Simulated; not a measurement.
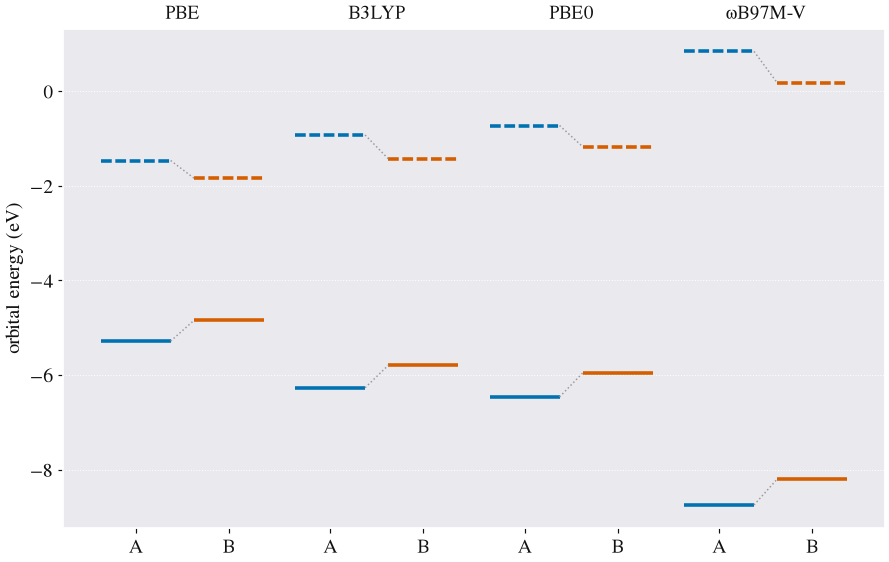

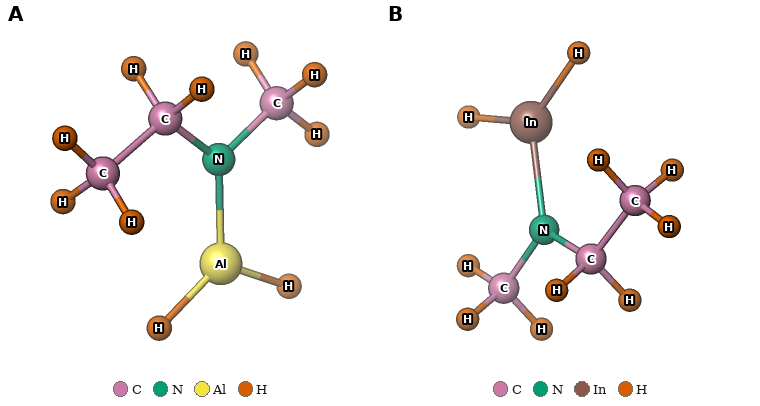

One change: A, C₃H₁₀AlN (SMILES CC[N](C)[AlH2]), becomes B, C₃H₁₀InN (SMILES CC[N](C)[InH2]). AlH₂ on N is replaced by InH₂. HOMO (solid) and LUMO (dashed) computed in def2-TZVPP at PBE0-D4/def2-TZVP geometries, both minima by their frequencies, gas phase. Empty levels above zero depend strongly on the basis.

Question: What does the change do to HOMO and LUMO?

Answer: PBE: the HOMO rises by 0.44 eV, the LUMO falls by 0.37 eV, and the separation goes from 3.82 to 3.01 eV. B3LYP: the HOMO rises by 0.48 eV, the LUMO falls by 0.51 eV, and the separation goes from 5.34 to 4.36 eV. PBE0: the HOMO rises by 0.51 eV, the LUMO falls by 0.45 eV, and the separation goes from 5.74 to 4.78 eV. ωB97M-V: the HOMO rises by 0.55 eV, the LUMO falls by 0.67 eV, and the separation goes from 9.59 to 8.37 eV.

Question: Do the functionals agree on the effect?

Answer: They agree on the direction for both levels; the HOMO shift lies between 0.44 and 0.55 eV and the LUMO shift between −0.67 and −0.37 eV, while the separations themselves differ by up to 5.8 eV between functionals.

Note: core potentials past krypton; spin-orbit coupling is left out, and with In it can shift these values; one conformer of each flexible molecule.
